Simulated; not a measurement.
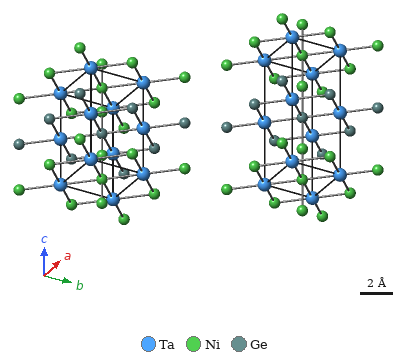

Two geometries of a crystal of Ta2Ni3Ge (a generated structure, set up in P4/mmm) (coarse preliminary run), drawn at one scale. One is the start of a relaxation, the other its converged end. A ball-and-stick model of the cell of the calculation, seen from a free direction.

Computed with an electronic-structure code, DFT PBE, scalar-relativistic, plane waves, PAW. Set-up: plane-wave cutoff 420 eV; k-point mesh 4 × 4 × 4; occupations gaussian; smearing width 0.1 eV; collinear spin; cell and atoms relaxed; force threshold 0.04 eV/Å; at most 70 steps.

Q: Which one is relaxed?

A: The right one is the relaxed one. After 11 accepted moves (14 points after the start) the energy has fallen by 3414 meV per atom. Largest force component: 20 eV/Å at the start, 0.00074 eV/Å at the end. The pressure goes from 79.49 to 0.02 GPa. The line search rejected the trial step at point 7 of the run. At 2 points the geometry stayed and the basis and grid were re-selected for the new cell (energy shift of 89.5 meV per atom at most each time). The largest moves relative to the cell, 0.12 Å, are those of Ni atoms. Ta and Ge stay in place. The drawn cell changes as follows: a = b 3.799 → 3.462 Å (−8.9 %), c 6.535 → 8.900 Å (+36.2 %); the volume changes by +13.1 %. Among the contacts that change: Ta–Ta 3.268 → 4.450 Å, Ge–Ni 1.556 → 2.240 Å, Ni–Ni 1.712 → 2.210 Å, Ni–Ta 2.686 → 2.448 Å. The space group stays P4/mmm (No. 123). The program noted that the starting moments weren't kept. The run may lie on a higher electronic state than the lowest, so the end point isn't shown to be the ground-state structure. The run took 7.3 min on 1 thread of Intel(R) Xeon(R) Processor @ 2.70GHz, with other jobs on the host, peak memory 0.56 GiB.

Limits of the set-up: the k-point mesh is coarse for a cell with partly filled bands.
